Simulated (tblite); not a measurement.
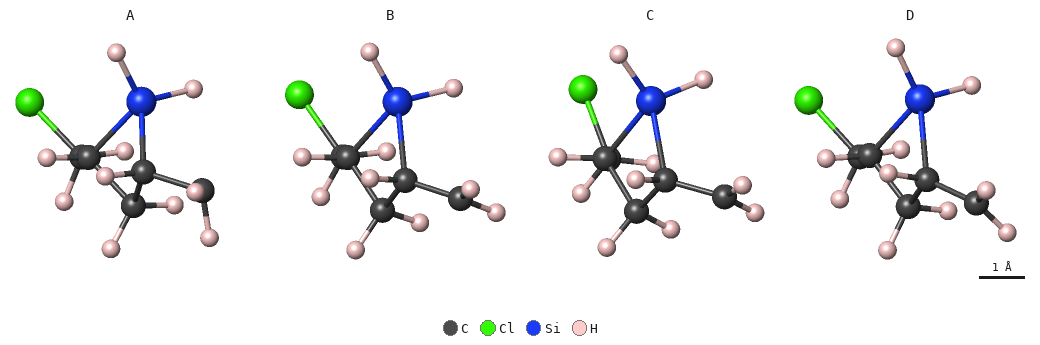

4 geometries from one relaxation of C₅H₁₀ClSi (multiplicity 2), in shuffled order. Style: ball-and-stick. Shown from a free direction.

Theory: GFN2-xTB geometry optimisation, gas phase (tblite 0.8.0). 

**Put them in the order of the run, from the start to the converged end.**

A, D, B, C. They are steps 0, 14, 37, 77, at +41.5 kcal/mol, +4.06 kcal/mol, +1.01 kcal/mol relative to the last. After 77 geometry steps the energy has fallen by 41.5 kcal/mol. The largest move after the best rigid fit is that of an H atom, 0.96 Å. By element the largest moves are H 0.96 Å, Cl 0.85 Å, C 0.46 Å, Si 0.28 Å. Near-neighbour distances that change, for instance: C–Si 1.850 → 2.029 Å, C–C 1.495 → 1.426 Å, C–Si 1.854 → 1.912 Å, C–H 1.130 → 1.074 Å. Bond angles that change, for instance: C–C–H 105.6° → 120.8°, C–C–C 86.2° → 101.1°, C–C–H 107.2° → 120.6°. Cost: 0.65 s on 1 thread of Arm Neoverse V1, with other jobs on the host.
